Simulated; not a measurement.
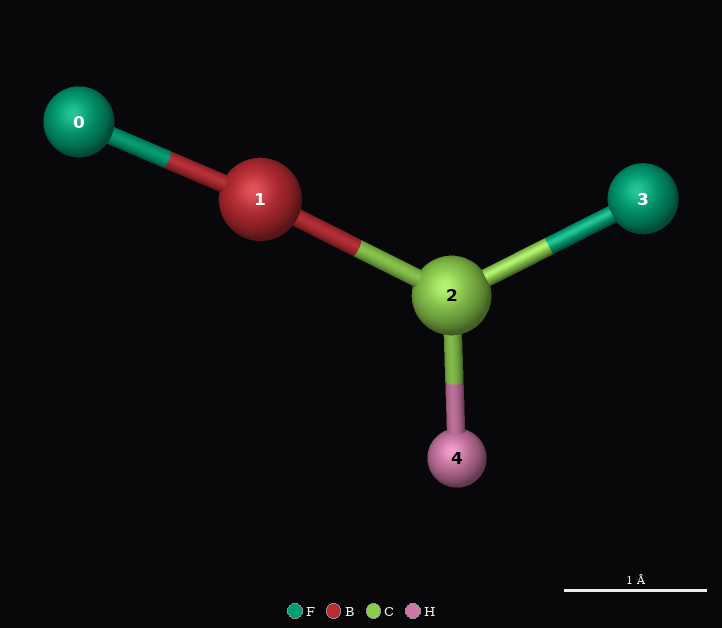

Starting geometry of the run. Atoms are numbered from 0, in the order of the input.

The calculation was set up as follows.

```yaml
crystal:
  periodic: [false, false, false]
  atoms:
    - {symbol: F, position_ang: [-0.402585, -1.062061, 2.094761]}
    - {symbol: B, position_ang: [-0.179956, -0.422992, 0.829454]}
    - {symbol: C, position_ang: [0.156956, 0.273797, -0.526907]}
    - {symbol: F, position_ang: [-0.875047, 0.656657, -1.572473]}
    - {symbol: H, position_ang: [1.300632, 0.554599, -0.824835]}
basis:
  gaussian: {orbitals: def2-SVP}
hamiltonian: {xc: pbe, dispersion: d4}
relax: {f_tol: 0.03, max_steps: 250}
```

Command:

```sh
dft run in.yaml --threads 2 --pin off --events-out ev --progress --plain --max-ram 4352MiB
```

What the program printed (its end):

```
mean field -7148.87550093 eV, -262.7163289773 hartree, gradient 2.6e-5 eV, S^2 0.000000; 1 other end points of the search recorded, 0 dependent functions left out
the calculation of the forces begins
reference -7148.87552495 eV, -262.7163298600 hartree; 15, 15 occupied and 46, 46 virtual orbitals, 666 factors
Total energy: -7148.93453495 eV, -262.7184984377 hartree
Atom 0 at    -0.351321    -0.958561     1.893667 Å, force     0.008723    -0.000864     0.003753 eV/Å
Atom 1 at    -0.168276    -0.381747     0.747038 Å, force    -0.014030    -0.000476    -0.002248 eV/Å
Atom 2 at     0.128570     0.248118    -0.480887 Å, force     0.009071    -0.003948     0.010611 eV/Å
Atom 3 at    -0.785224     0.596762    -1.426557 Å, force    -0.000607     0.004475    -0.009526 eV/Å
Atom 4 at     1.176251     0.495428    -0.733262 Å, force    -0.003158     0.000813    -0.002590 eV/Å
Dipole moment:     0.163710    -0.108420     0.264380 e Å
```

Time and hardware: the calculation behind this (5 atoms in its input) took 4.9 s on 2 threads of Intel Xeon Platinum 8488C. The host was shared with other jobs. The program was a development build.
